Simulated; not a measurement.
## Molecular dynamics, with input and output: C$_{3}$H$_{6}$S (part 1 of 4)

System: C$_{3}$H$_{6}$S.
Method: RKS PBE0-D4/6-31G.

It belongs to a series of runs on one base structure; here: dynamics from the highest image of the converged band.

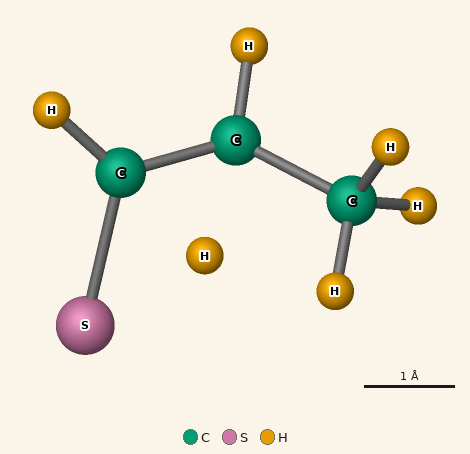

**Figure 1.** The structure as given in the input (ball-and-stick view, seen at a tilt). Bond lengths as drawn: C–C 1.40 to 1.53 Å, C–H 1.09 to 1.10 Å and C–S 1.78 Å.

Key numbers

| quantity | value |
| --- | --- |
| outcome | finished |
| mean temperature over the second half | 1379 K |
| trajectory | 200 steps, 100 fs |
| ensemble | nve |
| temperature in the input | 300.0 K |
| time step | 0.5 fs |
| potential energy (last step) | −14032.6764 eV |
| mean-field energy (last step) | −14032.5241 eV |
| largest force (length of the vector) (last step) | 2.407 eV/Å |
| hardware | 1 thread of Arm Neoverse V1, 24 GiB of memory available, shared host |
| wall time | 7.6 min |
| peak memory | 0.11 GiB |

So short a trajectory is not equilibrated.

The input
```yaml
crystal:
  periodic: [false, false, false]
  atoms:
    - { symbol: C, position_ang: [-0.656794, 1.022632, 0.021784] }
    - { symbol: C, position_ang: [0.191122, -0.131197, 0.569803] }
    - { symbol: C, position_ang: [1.049864, -0.920277, -0.197192] }
    - { symbol: S, position_ang: [0.232354, -1.746534, -1.544159] }
    - { symbol: H, position_ang: [-0.826199, 0.924808, -1.053166] }
    - { symbol: H, position_ang: [-1.627918, 1.080677, 0.521931] }
    - { symbol: H, position_ang: [-0.128364, 1.967128, 0.20597] }
    - { symbol: H, position_ang: [-0.69363, -1.094876, -0.210012] }
    - { symbol: H, position_ang: [0.471439, 0.021578, 1.613981] }
    - { symbol: H, position_ang: [2.071124, -1.17514, 0.073962] }
basis:
  gaussian: { orbitals: "6-31G" }
hamiltonian:
  xc: pbe0
  dispersion: d4
md:
  timestep: 0.5
  n_steps: 200
  ensemble: nve
  temperature: 300.0
  initial_velocities: maxwell_boltzmann
  seed: 7686
```

Launch command:
```bash
dft run input.yaml --threads 1 --pin off --max-ram 2048MiB --backend cpu --events-out ev --progress --plain --runs-dir out
```

Output
```
Engine: dft, aarch64-unknown-linux-gnu
Functional definition: PBE0
  parameter a = 0.25
  parameter kappa = 0.804
  parameter beta = 0.06672455060314922
  exchange = (1 - a)*pbe_x(kappa = kappa, mu = beta*pi^2/3) + a*exact_x
  correlation = pbe_c(beta = beta)
767 factors; integrals over basis functions are off by at most 1.7e-4 eV
mean field evaluation 1: about -14027.7672 eV, gradient 3.6e1 eV
mean field evaluation 2: about -14025.4470 eV, gradient 4.5e1 eV
mean field evaluation 4: about -14031.1456 eV, gradient 2.2e0 eV
mean field evaluation 8: about -14031.1531 eV, gradient 2.3e-1 eV
mean field evaluation 16: about -14031.1533 eV, gradient 4.4e-5 eV
mean field -14031.15329543 eV, -515.6353729499 hartree, gradient 4.4e-5 eV, S^2 0.000000; 0 other end points of the search recorded, 0 dependent functions left out
the calculation of the forces begins
reference -14031.15331396 eV, -515.6353736306 hartree; 20, 20 occupied and 32, 32 virtual orbitals, 767 factors
md step     0: t =     0.00 fs  T =   300.0 K  F+E_penalty+E_count = -14031.31729310 eV  E_kin = 0.310224 eV  conserved = -14031.00706910 eV  (26 SCF iters)
these checks for a lower state are left out or cut short: starts, cluster_reference, orbital_swaps, neighbouring_geometries, increment
767 factors; integrals over basis functions are off by at most 1.7e-4 eV
mean field -14031.14775995 eV, -515.6351695247 hartree, gradient 5.7e-5 eV, S^2 0.000000; 0 other end points of the search recorded, 0 dependent functions left out
the calculation of the forces begins
reference -14031.14777853 eV, -515.6351702074 hartree; 20, 20 occupied and 32, 32 virtual orbitals, 767 factors
md step     1: t =     0.50 fs  T =   294.8 K  F+E_penalty+E_count = -14031.31181009 eV  E_kin = 0.304849 eV  conserved = -14031.00696088 eV  (28 SCF iters)
[... from here on the SCF iterations and repeated set-up lines of each step are left out, up to the last step ...]
md step     2: t =     1.00 fs  T =   280.0 K  F+E_penalty+E_count = -14031.29629267 eV  E_kin = 0.289566 eV  conserved = -14031.00672667 eV  (28 SCF iters)
md step     3: t =     1.50 fs  T =   259.1 K  F+E_penalty+E_count = -14031.27433043 eV  E_kin = 0.267901 eV  conserved = -14031.00642932 eV  (27 SCF iters)
md step     4: t =     2.00 fs  T =   236.4 K  F+E_penalty+E_count = -14031.25055704 eV  E_kin = 0.244425 eV  conserved = -14031.00613175 eV  (27 SCF iters)
md step     5: t =     2.50 fs  T =   216.4 K  F+E_penalty+E_count = -14031.22966652 eV  E_kin = 0.223788 eV  conserved = -14031.00587862 eV  (27 SCF iters)
md step     6: t =     3.00 fs  T =   203.1 K  F+E_penalty+E_count = -14031.21570256 eV  E_kin = 0.210015 eV  conserved = -14031.00568757 eV  (27 SCF iters)
md step     7: t =     3.50 fs  T =   199.4 K  F+E_penalty+E_count = -14031.21177399 eV  E_kin = 0.206224 eV  conserved = -14031.00554952 eV  (27 SCF iters)
md step     8: t =     4.00 fs  T =   207.7 K  F+E_penalty+E_count = -14031.22019583 eV  E_kin = 0.214758 eV  conserved = -14031.00543770 eV  (26 SCF iters)
md step     9: t =     4.50 fs  T =   229.8 K  F+E_penalty+E_count = -14031.24292378 eV  E_kin = 0.237602 eV  conserved = -14031.00532140 eV  (26 SCF iters)
md step    10: t =     5.00 fs  T =   267.8 K  F+E_penalty+E_count = -14031.28207704 eV  E_kin = 0.276897 eV  conserved = -14031.00517996 eV  (26 SCF iters)
md step    11: t =     5.50 fs  T =   324.3 K  F+E_penalty+E_count = -14031.34032354 eV  E_kin = 0.335307 eV  conserved = -14031.00501694 eV  (26 SCF iters)
md step    12: t =     6.00 fs  T =   402.3 K  F+E_penalty+E_count = -14031.42089336 eV  E_kin = 0.416017 eV  conserved = -14031.00487603 eV  (26 SCF iters)
md step    13: t =     6.50 fs  T =   504.9 K  F+E_penalty+E_count = -14031.52697225 eV  E_kin = 0.522119 eV  conserved = -14031.00485356 eV  (25 SCF iters, 3 dispersion substeps)
md step    14: t =     7.00 fs  T =   633.6 K  F+E_penalty+E_count = -14031.66029033 eV  E_kin = 0.655199 eV  conserved = -14031.00509113 eV  (25 SCF iters, 3 dispersion substeps)
md step    15: t =     7.50 fs  T =   786.5 K  F+E_penalty+E_count = -14031.81900864 eV  E_kin = 0.813279 eV  conserved = -14031.00572972 eV  (26 SCF iters, 3 dispersion substeps)
md step    16: t =     8.00 fs  T =   956.2 K  F+E_penalty+E_count = -14031.99560853 eV  E_kin = 0.988798 eV  conserved = -14031.00681060 eV  (24 SCF iters, 3 dispersion substeps)
md step    17: t =     8.50 fs  T =  1129.6 K  F+E_penalty+E_count = -14032.17624282 eV  E_kin = 1.168091 eV  conserved = -14031.00815154 eV  (24 SCF iters, 3 dispersion substeps)
md step    18: t =     9.00 fs  T =  1290.1 K  F+E_penalty+E_count = -14032.34331652 eV  E_kin = 1.334027 eV  conserved = -14031.00928972 eV  (25 SCF iters, 3 dispersion substeps)
md step    19: t =     9.50 fs  T =  1423.8 K  F+E_penalty+E_count = -14032.48199310 eV  E_kin = 1.472359 eV  conserved = -14031.00963362 eV  (24 SCF iters, 3 dispersion substeps)
md step    20: t =    10.00 fs  T =  1527.4 K  F+E_penalty+E_count = -14032.58831270 eV  E_kin = 1.579428 eV  conserved = -14031.00888453 eV  (24 SCF iters, 3 dispersion substeps)
md step    21: t =    10.50 fs  T =  1610.6 K  F+E_penalty+E_count = -14032.67296208 eV  E_kin = 1.665456 eV  conserved = -14031.00750657 eV  (24 SCF iters, 3 dispersion substeps)
md step    22: t =    11.00 fs  T =  1690.4 K  F+E_penalty+E_count = -14032.75461458 eV  E_kin = 1.747984 eV  conserved = -14031.00663023 eV  (24 SCF iters, 3 dispersion substeps)
md step    23: t =    11.50 fs  T =  1777.1 K  F+E_penalty+E_count = -14032.84473121 eV  E_kin = 1.837628 eV  conserved = -14031.00710360 eV  (24 SCF iters, 3 dispersion substeps)
md step    24: t =    12.00 fs  T =  1864.3 K  F+E_penalty+E_count = -14032.93647714 eV  E_kin = 1.927852 eV  conserved = -14031.00862508 eV  (24 SCF iters, 3 dispersion substeps)
md step    25: t =    12.50 fs  T =  1932.8 K  F+E_penalty+E_count = -14033.00874128 eV  E_kin = 1.998628 eV  conserved = -14031.01011338 eV  (24 SCF iters, 3 dispersion substeps)
md step    26: t =    13.00 fs  T =  1962.9 K  F+E_penalty+E_count = -14033.04058324 eV  E_kin = 2.029829 eV  conserved = -14031.01075467 eV  (24 SCF iters, 3 dispersion substeps)
md step    27: t =    13.50 fs  T =  1945.8 K  F+E_penalty+E_count = -14033.02257269 eV  E_kin = 2.012116 eV  conserved = -14031.01045624 eV  (24 SCF iters, 3 dispersion substeps)
md step    28: t =    14.00 fs  T =  1884.7 K  F+E_penalty+E_count = -14032.95847379 eV  E_kin = 1.948880 eV  conserved = -14031.00959417 eV  (24 SCF iters, 3 dispersion substeps)
md step    29: t =    14.50 fs  T =  1790.7 K  F+E_penalty+E_count = -14032.86032530 eV  E_kin = 1.851745 eV  conserved = -14031.00857986 eV  (24 SCF iters, 3 dispersion substeps)
md step    30: t =    15.00 fs  T =  1677.8 K  F+E_penalty+E_count = -14032.74265131 eV  E_kin = 1.734980 eV  conserved = -14031.00767170 eV  (24 SCF iters, 3 dispersion substeps)
md step    31: t =    15.50 fs  T =  1558.6 K  F+E_penalty+E_count = -14032.61869091 eV  E_kin = 1.611726 eV  conserved = -14031.00696483 eV  (24 SCF iters, 3 dispersion substeps)
md step    32: t =    16.00 fs  T =  1443.3 K  F+E_penalty+E_count = -14032.49894866 eV  E_kin = 1.492503 eV  conserved = -14031.00644537 eV  (24 SCF iters, 3 dispersion substeps)
md step    33: t =    16.50 fs  T =  1339.6 K  F+E_penalty+E_count = -14032.39132505 eV  E_kin = 1.385273 eV  conserved = -14031.00605226 eV  (24 SCF iters, 3 dispersion substeps)
md step    34: t =    17.00 fs  T =  1253.5 K  F+E_penalty+E_count = -14032.30194460 eV  E_kin = 1.296219 eV  conserved = -14031.00572524 eV  (24 SCF iters, 3 dispersion substeps)
md step    35: t =    17.50 fs  T =  1190.0 K  F+E_penalty+E_count = -14032.23597691 eV  E_kin = 1.230540 eV  conserved = -14031.00543721 eV  (24 SCF iters, 3 dispersion substeps)
md step    36: t =    18.00 fs  T =  1153.4 K  F+E_penalty+E_count = -14032.19796757 eV  E_kin = 1.192758 eV  conserved = -14031.00521004 eV  (24 SCF iters, 3 dispersion substeps)
md step    37: t =    18.50 fs  T =  1147.2 K  F+E_penalty+E_count = -14032.19145173 eV  E_kin = 1.186346 eV  conserved = -14031.00510532 eV  (24 SCF iters, 3 dispersion substeps)
md step    38: t =    19.00 fs  T =  1172.9 K  F+E_penalty+E_count = -14032.21801606 eV  E_kin = 1.212832 eV  conserved = -14031.00518370 eV  (24 SCF iters, 3 dispersion substeps)
md step    39: t =    19.50 fs  T =  1229.1 K  F+E_penalty+E_count = -14032.27640272 eV  E_kin = 1.270944 eV  conserved = -14031.00545888 eV  (24 SCF iters, 3 dispersion substeps)
md step    40: t =    20.00 fs  T =  1311.7 K  F+E_penalty+E_count = -14032.36231668 eV  E_kin = 1.356430 eV  conserved = -14031.00588641 eV  (24 SCF iters, 3 dispersion substeps)
md step    41: t =    20.50 fs  T =  1414.5 K  F+E_penalty+E_count = -14032.46910501 eV  E_kin = 1.462704 eV  conserved = -14031.00640071 eV  (24 SCF iters, 3 dispersion substeps)
md step    42: t =    21.00 fs  T =  1529.7 K  F+E_penalty+E_count = -14032.58877672 eV  E_kin = 1.581801 eV  conserved = -14031.00697532 eV  (24 SCF iters, 3 dispersion substeps)
md step    43: t =    21.50 fs  T =  1648.7 K  F+E_penalty+E_count = -14032.71250580 eV  E_kin = 1.704846 eV  conserved = -14031.00765965 eV  (24 SCF iters, 3 dispersion substeps)
md step    44: t =    22.00 fs  T =  1761.5 K  F+E_penalty+E_count = -14032.83008999 eV  E_kin = 1.821526 eV  conserved = -14031.00856436 eV  (24 SCF iters, 3 dispersion substeps)
md step    45: t =    22.50 fs  T =  1855.6 K  F+E_penalty+E_count = -14032.92859844 eV  E_kin = 1.918807 eV  conserved = -14031.00979193 eV  (24 SCF iters, 3 dispersion substeps)
md step    46: t =    23.00 fs  T =  1914.8 K  F+E_penalty+E_count = -14032.99131203 eV  E_kin = 1.980011 eV  conserved = -14031.01130152 eV  (24 SCF iters, 3 dispersion substeps)
md step    47: t =    23.50 fs  T =  1920.9 K  F+E_penalty+E_count = -14032.99903789 eV  E_kin = 1.986338 eV  conserved = -14031.01269940 eV  (24 SCF iters, 3 dispersion substeps)
md step    48: t =    24.00 fs  T =  1860.2 K  F+E_penalty+E_count = -14032.93669744 eV  E_kin = 1.923617 eV  conserved = -14031.01308038 eV  (24 SCF iters, 3 dispersion substeps)
md step    49: t =    24.50 fs  T =  1736.4 K  F+E_penalty+E_count = -14032.80690293 eV  E_kin = 1.795627 eV  conserved = -14031.01127569 eV  (24 SCF iters, 3 dispersion substeps)
md step    50: t =    25.00 fs  T =  1584.5 K  F+E_penalty+E_count = -14032.64555811 eV  E_kin = 1.638521 eV  conserved = -14031.00703705 eV  (24 SCF iters, 3 dispersion substeps)
md step    51: t =    25.50 fs  T =  1469.6 K  F+E_penalty+E_count = -14032.52212147 eV  E_kin = 1.519654 eV  conserved = -14031.00246784 eV  (24 SCF iters, 3 dispersion substeps)
md step    52: t =    26.00 fs  T =  1455.8 K  F+E_penalty+E_count = -14032.50658083 eV  E_kin = 1.505428 eV  conserved = -14031.00115301 eV  (24 SCF iters, 3 dispersion substeps)
md step    53: t =    26.50 fs  T =  1560.9 K  F+E_penalty+E_count = -14032.61847931 eV  E_kin = 1.614106 eV  conserved = -14031.00437337 eV  (24 SCF iters, 3 dispersion substeps)
md step    54: t =    27.00 fs  T =  1740.6 K  F+E_penalty+E_count = -14032.80937239 eV  E_kin = 1.799903 eV  conserved = -14031.00946965 eV  (24 SCF iters, 3 dispersion substeps)
md step    55: t =    27.50 fs  T =  1921.4 K  F+E_penalty+E_count = -14032.99988634 eV  E_kin = 1.986858 eV  conserved = -14031.01302822 eV  (24 SCF iters, 3 dispersion substeps)
md step    56: t =    28.00 fs  T =  2045.9 K  F+E_penalty+E_count = -14033.12950225 eV  E_kin = 2.115603 eV  conserved = -14031.01389942 eV  (25 SCF iters, 3 dispersion substeps)
md step    57: t =    28.50 fs  T =  2092.3 K  F+E_penalty+E_count = -14033.17644347 eV  E_kin = 2.163562 eV  conserved = -14031.01288126 eV  (24 SCF iters, 3 dispersion substeps)
md step    58: t =    29.00 fs  T =  2067.2 K  F+E_penalty+E_count = -14033.14876982 eV  E_kin = 2.137613 eV  conserved = -14031.01115635 eV  (24 SCF iters, 3 dispersion substeps)
md step    59: t =    29.50 fs  T =  1990.4 K  F+E_penalty+E_count = -14033.06768771 eV  E_kin = 2.058196 eV  conserved = -14031.00949189 eV  (24 SCF iters, 3 dispersion substeps)
md step    60: t =    30.00 fs  T =  1883.3 K  F+E_penalty+E_count = -14032.95564271 eV  E_kin = 1.947444 eV  conserved = -14031.00819903 eV  (24 SCF iters, 3 dispersion substeps)
md step    61: t =    30.50 fs  T =  1763.5 K  F+E_penalty+E_count = -14032.83090743 eV  E_kin = 1.823595 eV  conserved = -14031.00731199 eV  (24 SCF iters, 3 dispersion substeps)
md step    62: t =    31.00 fs  T =  1643.7 K  F+E_penalty+E_count = -14032.70644313 eV  E_kin = 1.699696 eV  conserved = -14031.00674692 eV  (24 SCF iters, 3 dispersion substeps)
md step    63: t =    31.50 fs  T =  1532.1 K  F+E_penalty+E_count = -14032.59075808 eV  E_kin = 1.584365 eV  conserved = -14031.00639324 eV  (24 SCF iters, 3 dispersion substeps)
md step    64: t =    32.00 fs  T =  1434.3 K  F+E_penalty+E_count = -14032.48931270 eV  E_kin = 1.483147 eV  conserved = -14031.00616520 eV  (24 SCF iters, 3 dispersion substeps)
md step    65: t =    32.50 fs  T =  1353.5 K  F+E_penalty+E_count = -14032.40567199 eV  E_kin = 1.399655 eV  conserved = -14031.00601661 eV  (24 SCF iters, 3 dispersion substeps)
md step    66: t =    33.00 fs  T =  1292.2 K  F+E_penalty+E_count = -14032.34215959 eV  E_kin = 1.336230 eV  conserved = -14031.00592989 eV  (24 SCF iters, 3 dispersion substeps)
md step    67: t =    33.50 fs  T =  1251.6 K  F+E_penalty+E_count = -14032.30013744 eV  E_kin = 1.294238 eV  conserved = -14031.00589952 eV  (24 SCF iters, 3 dispersion substeps)
md step    68: t =    34.00 fs  T =  1232.2 K  F+E_penalty+E_count = -14032.28011613 eV  E_kin = 1.274193 eV  conserved = -14031.00592344 eV  (24 SCF iters, 3 dispersion substeps)
md step    69: t =    34.50 fs  T =  1233.7 K  F+E_penalty+E_count = -14032.28178746 eV  E_kin = 1.275781 eV  conserved = -14031.00600676 eV  (24 SCF iters, 3 dispersion substeps)
md step    70: t =    35.00 fs  T =  1255.0 K  F+E_penalty+E_count = -14032.30391718 eV  E_kin = 1.297743 eV  conserved = -14031.00617458 eV  (24 SCF iters, 3 dispersion substeps)
md step    71: t =    35.50 fs  T =  1293.4 K  F+E_penalty+E_count = -14032.34395595 eV  E_kin = 1.337476 eV  conserved = -14031.00647998 eV  (25 SCF iters, 3 dispersion substeps)
md step    72: t =    36.00 fs  T =  1344.4 K  F+E_penalty+E_count = -14032.39727079 eV  E_kin = 1.390264 eV  conserved = -14031.00700714 eV  (26 SCF iters, 3 dispersion substeps)
md step    73: t =    36.50 fs  T =  1400.4 K  F+E_penalty+E_count = -14032.45598870 eV  E_kin = 1.448129 eV  conserved = -14031.00785950 eV  (26 SCF iters, 3 dispersion substeps)
md step    74: t =    37.00 fs  T =  1449.2 K  F+E_penalty+E_count = -14032.50766195 eV  E_kin = 1.498542 eV  conserved = -14031.00912036 eV  (26 SCF iters, 3 dispersion substeps)
md step    75: t =    37.50 fs  T =  1473.4 K  F+E_penalty+E_count = -14032.53439775 eV  E_kin = 1.523633 eV  conserved = -14031.01076474 eV  (26 SCF iters, 3 dispersion substeps)
md step    76: t =    38.00 fs  T =  1451.9 K  F+E_penalty+E_count = -14032.51384072 eV  E_kin = 1.501350 eV  conserved = -14031.01249116 eV  (26 SCF iters, 3 dispersion substeps)
md step    77: t =    38.50 fs  T =  1364.4 K  F+E_penalty+E_count = -14032.42443999 eV  E_kin = 1.410918 eV  conserved = -14031.01352217 eV  (27 SCF iters, 3 dispersion substeps)
md step    78: t =    39.00 fs  T =  1203.8 K  F+E_penalty+E_count = -14032.25748677 eV  E_kin = 1.244846 eV  conserved = -14031.01264043 eV  (27 SCF iters, 3 dispersion substeps)
md step    79: t =    39.50 fs  T =   991.5 K  F+E_penalty+E_count = -14032.03429289 eV  E_kin = 1.025278 eV  conserved = -14031.00901495 eV  (24 SCF iters, 3 dispersion substeps)
md step    80: t =    40.00 fs  T =   785.0 K  F+E_penalty+E_count = -14031.81558090 eV  E_kin = 0.811766 eV  conserved = -14031.00381460 eV  (27 SCF iters, 3 dispersion substeps)
md step    81: t =    40.50 fs  T =   658.5 K  F+E_penalty+E_count = -14031.68148454 eV  E_kin = 0.680958 eV  conserved = -14031.00052679 eV  (27 SCF iters, 3 dispersion substeps)
md step    82: t =    41.00 fs  T =   656.8 K  F+E_penalty+E_count = -14031.68102717 eV  E_kin = 0.679167 eV  conserved = -14031.00186044 eV  (28 SCF iters, 3 dispersion substeps)
md step    83: t =    41.50 fs  T =   762.1 K  F+E_penalty+E_count = -14031.79454138 eV  E_kin = 0.788036 eV  conserved = -14031.00650548 eV  (27 SCF iters, 3 dispersion substeps)
md step    84: t =    42.00 fs  T =   909.6 K  F+E_penalty+E_count = -14031.95146326 eV  E_kin = 0.940639 eV  conserved = -14031.01082432 eV  (27 SCF iters, 3 dispersion substeps)
md step    85: t =    42.50 fs  T =  1033.9 K  F+E_penalty+E_count = -14032.08182823 eV  E_kin = 1.069149 eV  conserved = -14031.01267889 eV  (27 SCF iters, 3 dispersion substeps)
md step    86: t =    43.00 fs  T =  1099.9 K  F+E_penalty+E_count = -14032.14969160 eV  E_kin = 1.137393 eV  conserved = -14031.01229856 eV  (28 SCF iters, 3 dispersion substeps)
md step    87: t =    43.50 fs  T =  1104.7 K  F+E_penalty+E_count = -14032.15315924 eV  E_kin = 1.142322 eV  conserved = -14031.01083727 eV  (28 SCF iters, 3 dispersion substeps)
md step    88: t =    44.00 fs  T =  1063.5 K  F+E_penalty+E_count = -14032.10895063 eV  E_kin = 1.099734 eV  conserved = -14031.00921655 eV  (28 SCF iters, 3 dispersion substeps)
md step    89: t =    44.50 fs  T =   996.7 K  F+E_penalty+E_count = -14032.03857444 eV  E_kin = 1.030706 eV  conserved = -14031.00786859 eV  (28 SCF iters, 3 dispersion substeps)
md step    90: t =    45.00 fs  T =   922.8 K  F+E_penalty+E_count = -14031.96111361 eV  E_kin = 0.954225 eV  conserved = -14031.00688865 eV  (28 SCF iters, 3 dispersion substeps)
md step    91: t =    45.50 fs  T =   855.7 K  F+E_penalty+E_count = -14031.89105694 eV  E_kin = 0.884829 eV  conserved = -14031.00622748 eV  (28 SCF iters, 3 dispersion substeps)
md step    92: t =    46.00 fs  T =   805.3 K  F+E_penalty+E_count = -14031.83853173 eV  E_kin = 0.832725 eV  conserved = -14031.00580626 eV  (27 SCF iters, 3 dispersion substeps)
md step    93: t =    46.50 fs  T =   778.1 K  F+E_penalty+E_count = -14031.81018800 eV  E_kin = 0.804625 eV  conserved = -14031.00556314 eV  (28 SCF iters, 3 dispersion substeps)
md step    94: t =    47.00 fs  T =   778.0 K  F+E_penalty+E_count = -14031.80997273 eV  E_kin = 0.804512 eV  conserved = -14031.00546095 eV  (27 SCF iters, 3 dispersion substeps)
md step    95: t =    47.50 fs  T =   806.6 K  F+E_penalty+E_count = -14031.83961920 eV  E_kin = 0.834138 eV  conserved = -14031.00548106 eV  (28 SCF iters, 3 dispersion substeps)
md step    96: t =    48.00 fs  T =   863.9 K  F+E_penalty+E_count = -14031.89891183 eV  E_kin = 0.893297 eV  conserved = -14031.00561481 eV  (27 SCF iters, 3 dispersion substeps)
md step    97: t =    48.50 fs  T =   947.7 K  F+E_penalty+E_count = -14031.98582726 eV  E_kin = 0.979970 eV  conserved = -14031.00585695 eV  (25 SCF iters, 3 dispersion substeps)
md step    98: t =    49.00 fs  T =  1054.5 K  F+E_penalty+E_count = -14032.09661651 eV  E_kin = 1.090408 eV  conserved = -14031.00620897 eV  (26 SCF iters, 3 dispersion substeps)
```
